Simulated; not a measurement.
# Molecular dynamics of CH$_{5}$FOSi (part 1 of 4)

- system: CH$_{5}$FOSi
- method: RKS PBE-D4/def2-SVP

It belongs to a series of runs on one base structure; here: dynamics from the highest image of the converged band. Figures and captions count atoms from 1; the log counts them from 0 in places.

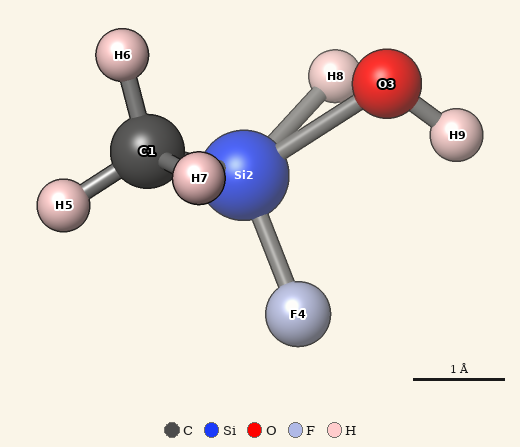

The structure as given in the input (ball-and-stick view, seen at a tilt; atoms are numbered from 1 in the order of the input).

**Input file**
```yaml
crystal:
  periodic: [false, false, false]
  atoms:
    - { symbol: C, position_ang: [-1.257182, 0.446739, 0.122559] }
    - { symbol: Si, position_ang: [0.358919, 0.067249, -0.771106] }
    - { symbol: O, position_ang: [1.565898, -0.1741, 0.734966] }
    - { symbol: F, position_ang: [0.225292, -1.508464, -1.275021] }
    - { symbol: H, position_ang: [-2.104978, 0.520136, -0.588827] }
    - { symbol: H, position_ang: [-1.172066, 1.411113, 0.663133] }
    - { symbol: H, position_ang: [-1.472109, -0.361399, 0.85347] }
    - { symbol: H, position_ang: [1.862167, 0.542933, -0.306961] }
    - { symbol: H, position_ang: [2.082659, -0.990308, 0.550787] }
basis:
  gaussian: { orbitals: def2-SVP }
hamiltonian:
  xc: pbe
  dispersion: d4
md:
  timestep: 0.5
  n_steps: 200
  ensemble: nve
  temperature: 300.0
  initial_velocities: maxwell_boltzmann
  seed: 7876
```

Command:
```bash
dft run input.yaml --threads 2 --pin off --max-ram 3072MiB --backend cpu --events-out ev --progress --plain --runs-dir out
```

**What the program printed**
```
Engine: dft, x86_64-unknown-linux-gnu
Functional definition: PBE
  parameter kappa = 0.804
  parameter beta = 0.06672455060314922
  exchange = pbe_x(kappa = kappa, mu = beta*pi^2/3)
  correlation = pbe_c(beta = beta)
935 factors; their error is unknown
mean field evaluation 1: about -13731.1986 eV, gradient 7.5e1 eV
mean field evaluation 2: about -13687.0820 eV, gradient 1.5e2 eV
mean field evaluation 4: about -13742.3657 eV, gradient 1.1e1 eV
mean field evaluation 8: about -13742.6652 eV, gradient 1.2e-1 eV
mean field evaluation 16: about -13742.6123 eV, gradient 6.4e-4 eV
mean field -13742.61231941 eV, -505.0316876610 hartree, gradient 5.9e-5 eV, S^2 0.000000; 0 other end points of the search recorded, 0 dependent functions left out
the calculation of the forces begins
reference -13742.61235162 eV, -505.0316888448 hartree; 21, 21 occupied and 64, 64 virtual orbitals, 935 factors
md step     0: t =     0.00 fs  T =   300.0 K  F+E_penalty+E_count = -13742.75979811 eV  E_kin = 0.271446 eV  conserved = -13742.48835211 eV  (27 SCF iters)
these checks for a lower state are left out or cut short: starts, cluster_reference, orbital_swaps, neighbouring_geometries, increment
935 factors; their error is unknown
mean field -13742.60700875 eV, -505.0314924978 hartree, gradient 9.6e-6 eV, S^2 0.000000; 0 other end points of the search recorded, 0 dependent functions left out
the calculation of the forces begins
reference -13742.60704095 eV, -505.0314936814 hartree; 21, 21 occupied and 64, 64 virtual orbitals, 935 factors
md step     1: t =     0.50 fs  T =   294.1 K  F+E_penalty+E_count = -13742.75427977 eV  E_kin = 0.266063 eV  conserved = -13742.48821633 eV  (31 SCF iters)
[... from here on the SCF iterations and repeated set-up lines of each step are left out, up to the last step ...]
md step     2: t =     1.00 fs  T =   278.1 K  F+E_penalty+E_count = -13742.73962180 eV  E_kin = 0.251673 eV  conserved = -13742.48794912 eV  (31 SCF iters)
md step     3: t =     1.50 fs  T =   256.7 K  F+E_penalty+E_count = -13742.71989461 eV  E_kin = 0.232257 eV  conserved = -13742.48763734 eV  (31 SCF iters)
md step     4: t =     2.00 fs  T =   235.0 K  F+E_penalty+E_count = -13742.69994840 eV  E_kin = 0.212589 eV  conserved = -13742.48735983 eV  (31 SCF iters)
md step     5: t =     2.50 fs  T =   217.7 K  F+E_penalty+E_count = -13742.68415922 eV  E_kin = 0.196987 eV  conserved = -13742.48717253 eV  (31 SCF iters)
md step     6: t =     3.00 fs  T =   208.2 K  F+E_penalty+E_count = -13742.67550979 eV  E_kin = 0.188404 eV  conserved = -13742.48710547 eV  (31 SCF iters)
md step     7: t =     3.50 fs  T =   207.7 K  F+E_penalty+E_count = -13742.67508527 eV  E_kin = 0.187922 eV  conserved = -13742.48716340 eV  (31 SCF iters)
md step     8: t =     4.00 fs  T =   215.1 K  F+E_penalty+E_count = -13742.68198680 eV  E_kin = 0.194658 eV  conserved = -13742.48732880 eV  (31 SCF iters)
md step     9: t =     4.50 fs  T =   227.7 K  F+E_penalty+E_count = -13742.69362098 eV  E_kin = 0.206057 eV  conserved = -13742.48756360 eV  (31 SCF iters)
md step    10: t =     5.00 fs  T =   241.5 K  F+E_penalty+E_count = -13742.70632138 eV  E_kin = 0.218508 eV  conserved = -13742.48781296 eV  (31 SCF iters)
md step    11: t =     5.50 fs  T =   252.3 K  F+E_penalty+E_count = -13742.71625261 eV  E_kin = 0.228246 eV  conserved = -13742.48800680 eV  (31 SCF iters)
md step    12: t =     6.00 fs  T =   256.9 K  F+E_penalty+E_count = -13742.72053203 eV  E_kin = 0.232461 eV  conserved = -13742.48807081 eV  (31 SCF iters)
md step    13: t =     6.50 fs  T =   254.7 K  F+E_penalty+E_count = -13742.71837866 eV  E_kin = 0.230428 eV  conserved = -13742.48795066 eV  (31 SCF iters)
md step    14: t =     7.00 fs  T =   247.8 K  F+E_penalty+E_count = -13742.71189721 eV  E_kin = 0.224248 eV  conserved = -13742.48764955 eV  (31 SCF iters)
md step    15: t =     7.50 fs  T =   241.7 K  F+E_penalty+E_count = -13742.70594255 eV  E_kin = 0.218686 eV  conserved = -13742.48725677 eV  (29 SCF iters)
md step    16: t =     8.00 fs  T =   242.9 K  F+E_penalty+E_count = -13742.70668072 eV  E_kin = 0.219748 eV  conserved = -13742.48693301 eV  (29 SCF iters)
md step    17: t =     8.50 fs  T =   256.7 K  F+E_penalty+E_count = -13742.71913118 eV  E_kin = 0.232298 eV  conserved = -13742.48683349 eV  (28 SCF iters)
md step    18: t =     9.00 fs  T =   284.9 K  F+E_penalty+E_count = -13742.74484199 eV  E_kin = 0.257828 eV  conserved = -13742.48701362 eV  (29 SCF iters)
md step    19: t =     9.50 fs  T =   324.6 K  F+E_penalty+E_count = -13742.78107889 eV  E_kin = 0.293688 eV  conserved = -13742.48739137 eV  (29 SCF iters)
md step    20: t =    10.00 fs  T =   369.4 K  F+E_penalty+E_count = -13742.82205587 eV  E_kin = 0.334252 eV  conserved = -13742.48780359 eV  (29 SCF iters)
md step    21: t =    10.50 fs  T =   412.6 K  F+E_penalty+E_count = -13742.86140195 eV  E_kin = 0.373298 eV  conserved = -13742.48810441 eV  (29 SCF iters, 3 dispersion substeps)
md step    22: t =    11.00 fs  T =   448.9 K  F+E_penalty+E_count = -13742.89443954 eV  E_kin = 0.406216 eV  conserved = -13742.48822398 eV  (30 SCF iters, 3 dispersion substeps)
md step    23: t =    11.50 fs  T =   476.5 K  F+E_penalty+E_count = -13742.91931655 eV  E_kin = 0.431145 eV  conserved = -13742.48817121 eV  (29 SCF iters, 3 dispersion substeps)
md step    24: t =    12.00 fs  T =   496.2 K  F+E_penalty+E_count = -13742.93694538 eV  E_kin = 0.448951 eV  conserved = -13742.48799420 eV  (29 SCF iters, 3 dispersion substeps)
md step    25: t =    12.50 fs  T =   511.2 K  F+E_penalty+E_count = -13742.95027179 eV  E_kin = 0.462526 eV  conserved = -13742.48774561 eV  (29 SCF iters, 3 dispersion substeps)
md step    26: t =    13.00 fs  T =   526.0 K  F+E_penalty+E_count = -13742.96338328 eV  E_kin = 0.475908 eV  conserved = -13742.48747514 eV  (29 SCF iters, 3 dispersion substeps)
md step    27: t =    13.50 fs  T =   545.3 K  F+E_penalty+E_count = -13742.98061336 eV  E_kin = 0.493370 eV  conserved = -13742.48724386 eV  (29 SCF iters, 3 dispersion substeps)
md step    28: t =    14.00 fs  T =   572.9 K  F+E_penalty+E_count = -13743.00551146 eV  E_kin = 0.518377 eV  conserved = -13742.48713444 eV  (29 SCF iters, 3 dispersion substeps)
md step    29: t =    14.50 fs  T =   610.5 K  F+E_penalty+E_count = -13743.03961115 eV  E_kin = 0.552385 eV  conserved = -13742.48722590 eV  (29 SCF iters, 3 dispersion substeps)
md step    30: t =    15.00 fs  T =   656.3 K  F+E_penalty+E_count = -13743.08135945 eV  E_kin = 0.593824 eV  conserved = -13742.48753541 eV  (28 SCF iters, 3 dispersion substeps)
md step    31: t =    15.50 fs  T =   705.1 K  F+E_penalty+E_count = -13743.12596880 eV  E_kin = 0.637984 eV  conserved = -13742.48798505 eV  (28 SCF iters, 3 dispersion substeps)
md step    32: t =    16.00 fs  T =   749.6 K  F+E_penalty+E_count = -13743.16666483 eV  E_kin = 0.678239 eV  conserved = -13742.48842610 eV  (28 SCF iters, 3 dispersion substeps)
md step    33: t =    16.50 fs  T =   782.7 K  F+E_penalty+E_count = -13743.19694916 eV  E_kin = 0.708240 eV  conserved = -13742.48870878 eV  (27 SCF iters, 3 dispersion substeps)
md step    34: t =    17.00 fs  T =   800.3 K  F+E_penalty+E_count = -13743.21287465 eV  E_kin = 0.724136 eV  conserved = -13742.48873872 eV  (28 SCF iters, 3 dispersion substeps)
md step    35: t =    17.50 fs  T =   802.3 K  F+E_penalty+E_count = -13743.21447322 eV  E_kin = 0.725974 eV  conserved = -13742.48849943 eV  (30 SCF iters, 3 dispersion substeps)
md step    36: t =    18.00 fs  T =   793.4 K  F+E_penalty+E_count = -13743.20595803 eV  E_kin = 0.717903 eV  conserved = -13742.48805543 eV  (30 SCF iters, 3 dispersion substeps)
md step    37: t =    18.50 fs  T =   781.5 K  F+E_penalty+E_count = -13743.19463498 eV  E_kin = 0.707087 eV  conserved = -13742.48754772 eV  (28 SCF iters, 3 dispersion substeps)
md step    38: t =    19.00 fs  T =   775.3 K  F+E_penalty+E_count = -13743.18863484 eV  E_kin = 0.701469 eV  conserved = -13742.48716536 eV  (29 SCF iters, 3 dispersion substeps)
md step    39: t =    19.50 fs  T =   781.3 K  F+E_penalty+E_count = -13743.19396711 eV  E_kin = 0.706892 eV  conserved = -13742.48707495 eV  (29 SCF iters, 3 dispersion substeps)
md step    40: t =    20.00 fs  T =   800.9 K  F+E_penalty+E_count = -13743.21198470 eV  E_kin = 0.724651 eV  conserved = -13742.48733356 eV  (29 SCF iters, 3 dispersion substeps)
md step    41: t =    20.50 fs  T =   829.7 K  F+E_penalty+E_count = -13743.23854429 eV  E_kin = 0.750698 eV  conserved = -13742.48784598 eV  (29 SCF iters, 3 dispersion substeps)
md step    42: t =    21.00 fs  T =   858.8 K  F+E_penalty+E_count = -13743.26547578 eV  E_kin = 0.777072 eV  conserved = -13742.48840352 eV  (30 SCF iters, 3 dispersion substeps)
md step    43: t =    21.50 fs  T =   878.6 K  F+E_penalty+E_count = -13743.28378802 eV  E_kin = 0.795011 eV  conserved = -13742.48877679 eV  (29 SCF iters, 3 dispersion substeps)
md step    44: t =    22.00 fs  T =   882.4 K  F+E_penalty+E_count = -13743.28722079 eV  E_kin = 0.798411 eV  conserved = -13742.48880933 eV  (28 SCF iters, 3 dispersion substeps)
md step    45: t =    22.50 fs  T =   868.9 K  F+E_penalty+E_count = -13743.27469125 eV  E_kin = 0.786207 eV  conserved = -13742.48848415 eV  (29 SCF iters, 3 dispersion substeps)
md step    46: t =    23.00 fs  T =   842.9 K  F+E_penalty+E_count = -13743.25059906 eV  E_kin = 0.762653 eV  conserved = -13742.48794591 eV  (30 SCF iters, 3 dispersion substeps)
md step    47: t =    23.50 fs  T =   812.6 K  F+E_penalty+E_count = -13743.22268156 eV  E_kin = 0.735235 eV  conserved = -13742.48744647 eV  (28 SCF iters, 3 dispersion substeps)
md step    48: t =    24.00 fs  T =   785.9 K  F+E_penalty+E_count = -13743.19828532 eV  E_kin = 0.711079 eV  conserved = -13742.48720663 eV  (30 SCF iters, 3 dispersion substeps)
md step    49: t =    24.50 fs  T =   766.8 K  F+E_penalty+E_count = -13743.18110010 eV  E_kin = 0.693822 eV  conserved = -13742.48727855 eV  (29 SCF iters, 3 dispersion substeps)
md step    50: t =    25.00 fs  T =   754.6 K  F+E_penalty+E_count = -13743.17032181 eV  E_kin = 0.682787 eV  conserved = -13742.48753497 eV  (29 SCF iters, 3 dispersion substeps)
md step    51: t =    25.50 fs  T =   745.6 K  F+E_penalty+E_count = -13743.16241917 eV  E_kin = 0.674628 eV  conserved = -13742.48779128 eV  (29 SCF iters, 3 dispersion substeps)
md step    52: t =    26.00 fs  T =   735.9 K  F+E_penalty+E_count = -13743.15379932 eV  E_kin = 0.665865 eV  conserved = -13742.48793478 eV  (29 SCF iters, 3 dispersion substeps)
md step    53: t =    26.50 fs  T =   723.4 K  F+E_penalty+E_count = -13743.14250558 eV  E_kin = 0.654546 eV  conserved = -13742.48795956 eV  (29 SCF iters, 3 dispersion substeps)
md step    54: t =    27.00 fs  T =   707.8 K  F+E_penalty+E_count = -13743.12836691 eV  E_kin = 0.640446 eV  conserved = -13742.48792105 eV  (29 SCF iters, 3 dispersion substeps)
md step    55: t =    27.50 fs  T =   690.0 K  F+E_penalty+E_count = -13743.11220341 eV  E_kin = 0.624328 eV  conserved = -13742.48787520 eV  (29 SCF iters, 3 dispersion substeps)
md step    56: t =    28.00 fs  T =   671.0 K  F+E_penalty+E_count = -13743.09497748 eV  E_kin = 0.607133 eV  conserved = -13742.48784420 eV  (29 SCF iters, 3 dispersion substeps)
md step    57: t =    28.50 fs  T =   651.6 K  F+E_penalty+E_count = -13743.07741618 eV  E_kin = 0.589599 eV  conserved = -13742.48781719 eV  (28 SCF iters, 3 dispersion substeps)
md step    58: t =    29.00 fs  T =   632.6 K  F+E_penalty+E_count = -13743.06011975 eV  E_kin = 0.572346 eV  conserved = -13742.48777380 eV  (30 SCF iters, 3 dispersion substeps)
md step    59: t =    29.50 fs  T =   614.6 K  F+E_penalty+E_count = -13743.04382157 eV  E_kin = 0.556110 eV  conserved = -13742.48771171 eV  (30 SCF iters, 3 dispersion substeps)
md step    60: t =    30.00 fs  T =   598.7 K  F+E_penalty+E_count = -13743.02940621 eV  E_kin = 0.541750 eV  conserved = -13742.48765598 eV  (30 SCF iters, 3 dispersion substeps)
md step    61: t =    30.50 fs  T =   585.7 K  F+E_penalty+E_count = -13743.01756781 eV  E_kin = 0.529933 eV  conserved = -13742.48763519 eV  (29 SCF iters, 3 dispersion substeps)
md step    62: t =    31.00 fs  T =   575.6 K  F+E_penalty+E_count = -13743.00844261 eV  E_kin = 0.520796 eV  conserved = -13742.48764623 eV  (29 SCF iters, 3 dispersion substeps)
md step    63: t =    31.50 fs  T =   568.1 K  F+E_penalty+E_count = -13743.00169234 eV  E_kin = 0.514039 eV  conserved = -13742.48765287 eV  (30 SCF iters, 3 dispersion substeps)
md step    64: t =    32.00 fs  T =   563.0 K  F+E_penalty+E_count = -13742.99701611 eV  E_kin = 0.509378 eV  conserved = -13742.48763763 eV  (28 SCF iters, 3 dispersion substeps)
md step    65: t =    32.50 fs  T =   560.0 K  F+E_penalty+E_count = -13742.99437128 eV  E_kin = 0.506728 eV  conserved = -13742.48764316 eV  (28 SCF iters, 3 dispersion substeps)
md step    66: t =    33.00 fs  T =   558.8 K  F+E_penalty+E_count = -13742.99337334 eV  E_kin = 0.505644 eV  conserved = -13742.48772966 eV  (29 SCF iters, 3 dispersion substeps)
md step    67: t =    33.50 fs  T =   557.7 K  F+E_penalty+E_count = -13742.99250031 eV  E_kin = 0.504615 eV  conserved = -13742.48788504 eV  (30 SCF iters, 3 dispersion substeps)
md step    68: t =    34.00 fs  T =   554.0 K  F+E_penalty+E_count = -13742.98932053 eV  E_kin = 0.501309 eV  conserved = -13742.48801121 eV  (30 SCF iters, 3 dispersion substeps)
md step    69: t =    34.50 fs  T =   545.9 K  F+E_penalty+E_count = -13742.98192699 eV  E_kin = 0.493918 eV  conserved = -13742.48800900 eV  (30 SCF iters, 3 dispersion substeps)
md step    70: t =    35.00 fs  T =   533.3 K  F+E_penalty+E_count = -13742.97039576 eV  E_kin = 0.482538 eV  conserved = -13742.48785825 eV  (30 SCF iters, 3 dispersion substeps)
md step    71: t =    35.50 fs  T =   518.9 K  F+E_penalty+E_count = -13742.95710172 eV  E_kin = 0.469482 eV  conserved = -13742.48762008 eV  (30 SCF iters, 3 dispersion substeps)
md step    72: t =    36.00 fs  T =   506.7 K  F+E_penalty+E_count = -13742.94581403 eV  E_kin = 0.458429 eV  conserved = -13742.48738479 eV  (30 SCF iters, 3 dispersion substeps)
md step    73: t =    36.50 fs  T =   500.7 K  F+E_penalty+E_count = -13742.94029112 eV  E_kin = 0.453062 eV  conserved = -13742.48722869 eV  (30 SCF iters, 3 dispersion substeps)
md step    74: t =    37.00 fs  T =   503.8 K  F+E_penalty+E_count = -13742.94305090 eV  E_kin = 0.455853 eV  conserved = -13742.48719754 eV  (30 SCF iters, 3 dispersion substeps)
md step    75: t =    37.50 fs  T =   516.5 K  F+E_penalty+E_count = -13742.95460575 eV  E_kin = 0.467298 eV  conserved = -13742.48730817 eV  (30 SCF iters, 3 dispersion substeps)
md step    76: t =    38.00 fs  T =   536.7 K  F+E_penalty+E_count = -13742.97318600 eV  E_kin = 0.485637 eV  conserved = -13742.48754864 eV  (28 SCF iters, 3 dispersion substeps)
md step    77: t =    38.50 fs  T =   560.4 K  F+E_penalty+E_count = -13742.99496270 eV  E_kin = 0.507091 eV  conserved = -13742.48787143 eV  (29 SCF iters, 3 dispersion substeps)
md step    78: t =    39.00 fs  T =   582.1 K  F+E_penalty+E_count = -13743.01486036 eV  E_kin = 0.526675 eV  conserved = -13742.48818560 eV  (30 SCF iters, 3 dispersion substeps)
md step    79: t =    39.50 fs  T =   596.4 K  F+E_penalty+E_count = -13743.02803634 eV  E_kin = 0.539670 eV  conserved = -13742.48836612 eV  (30 SCF iters, 3 dispersion substeps)
md step    80: t =    40.00 fs  T =   600.7 K  F+E_penalty+E_count = -13743.03182760 eV  E_kin = 0.543528 eV  conserved = -13742.48829932 eV  (30 SCF iters, 3 dispersion substeps)
md step    81: t =    40.50 fs  T =   596.2 K  F+E_penalty+E_count = -13743.02742403 eV  E_kin = 0.539460 eV  conserved = -13742.48796437 eV  (31 SCF iters, 3 dispersion substeps)
md step    82: t =    41.00 fs  T =   588.6 K  F+E_penalty+E_count = -13743.02005381 eV  E_kin = 0.532555 eV  conserved = -13742.48749879 eV  (30 SCF iters, 3 dispersion substeps)
md step    83: t =    41.50 fs  T =   585.4 K  F+E_penalty+E_count = -13743.01679932 eV  E_kin = 0.529639 eV  conserved = -13742.48716079 eV  (30 SCF iters, 3 dispersion substeps)
md step    84: t =    42.00 fs  T =   591.9 K  F+E_penalty+E_count = -13743.02271717 eV  E_kin = 0.535554 eV  conserved = -13742.48716359 eV  (30 SCF iters, 3 dispersion substeps)
md step    85: t =    42.50 fs  T =   608.1 K  F+E_penalty+E_count = -13743.03770560 eV  E_kin = 0.550196 eV  conserved = -13742.48750991 eV  (30 SCF iters, 3 dispersion substeps)
md step    86: t =    43.00 fs  T =   628.3 K  F+E_penalty+E_count = -13743.05648554 eV  E_kin = 0.568495 eV  conserved = -13742.48799066 eV  (30 SCF iters, 3 dispersion substeps)
md step    87: t =    43.50 fs  T =   644.7 K  F+E_penalty+E_count = -13743.07170961 eV  E_kin = 0.583364 eV  conserved = -13742.48834524 eV  (29 SCF iters, 3 dispersion substeps)
md step    88: t =    44.00 fs  T =   651.5 K  F+E_penalty+E_count = -13743.07788191 eV  E_kin = 0.589454 eV  conserved = -13742.48842752 eV  (29 SCF iters, 3 dispersion substeps)
md step    89: t =    44.50 fs  T =   647.0 K  F+E_penalty+E_count = -13743.07363612 eV  E_kin = 0.585381 eV  conserved = -13742.48825517 eV  (30 SCF iters, 3 dispersion substeps)
md step    90: t =    45.00 fs  T =   633.9 K  F+E_penalty+E_count = -13743.06155563 eV  E_kin = 0.573602 eV  conserved = -13742.48795331 eV  (30 SCF iters, 3 dispersion substeps)
md step    91: t =    45.50 fs  T =   617.4 K  F+E_penalty+E_count = -13743.04630855 eV  E_kin = 0.558643 eV  conserved = -13742.48766588 eV  (30 SCF iters, 3 dispersion substeps)
md step    92: t =    46.00 fs  T =   602.3 K  F+E_penalty+E_count = -13743.03242434 eV  E_kin = 0.544932 eV  conserved = -13742.48749244 eV  (29 SCF iters, 3 dispersion substeps)
md step    93: t =    46.50 fs  T =   591.5 K  F+E_penalty+E_count = -13743.02270863 eV  E_kin = 0.535242 eV  conserved = -13742.48746637 eV  (30 SCF iters, 3 dispersion substeps)
md step    94: t =    47.00 fs  T =   585.9 K  F+E_penalty+E_count = -13743.01766346 eV  E_kin = 0.530097 eV  conserved = -13742.48756673 eV  (29 SCF iters, 3 dispersion substeps)
md step    95: t =    47.50 fs  T =   583.6 K  F+E_penalty+E_count = -13743.01578601 eV  E_kin = 0.528048 eV  conserved = -13742.48773764 eV  (28 SCF iters, 3 dispersion substeps)
md step    96: t =    48.00 fs  T =   581.9 K  F+E_penalty+E_count = -13743.01445663 eV  E_kin = 0.526553 eV  conserved = -13742.48790322 eV  (30 SCF iters, 3 dispersion substeps)
md step    97: t =    48.50 fs  T =   578.2 K  F+E_penalty+E_count = -13743.01115118 eV  E_kin = 0.523166 eV  conserved = -13742.48798534 eV  (29 SCF iters, 3 dispersion substeps)
md step    98: t =    49.00 fs  T =   571.1 K  F+E_penalty+E_count = -13743.00466332 eV  E_kin = 0.516728 eV  conserved = -13742.48793565 eV  (29 SCF iters, 3 dispersion substeps)
md step    99: t =    49.50 fs  T =   561.5 K  F+E_penalty+E_count = -13742.99580621 eV  E_kin = 0.508025 eV  conserved = -13742.48778101 eV  (30 SCF iters, 3 dispersion substeps)
md step   100: t =    50.00 fs  T =   551.8 K  F+E_penalty+E_count = -13742.98695104 eV  E_kin = 0.499317 eV  conserved = -13742.48763407 eV  (30 SCF iters, 3 dispersion substeps)
md step   101: t =    50.50 fs  T =   544.5 K  F+E_penalty+E_count = -13742.98031747 eV  E_kin = 0.492695 eV  conserved = -13742.48762201 eV  (30 SCF iters, 3 dispersion substeps)
md step   102: t =    51.00 fs  T =   539.7 K  F+E_penalty+E_count = -13742.97610993 eV  E_kin = 0.488341 eV  conserved = -13742.48776859 eV  (30 SCF iters, 3 dispersion substeps)
```

The PBE-D4/def2-SVP dynamics run behind this (9 atoms in its input) took 3 min of wall time on 2 threads of Intel Xeon Platinum 8488C (Sapphire Rapids), with a peak memory of 0.13 GiB. The host was shared with other jobs. The program was a development build.
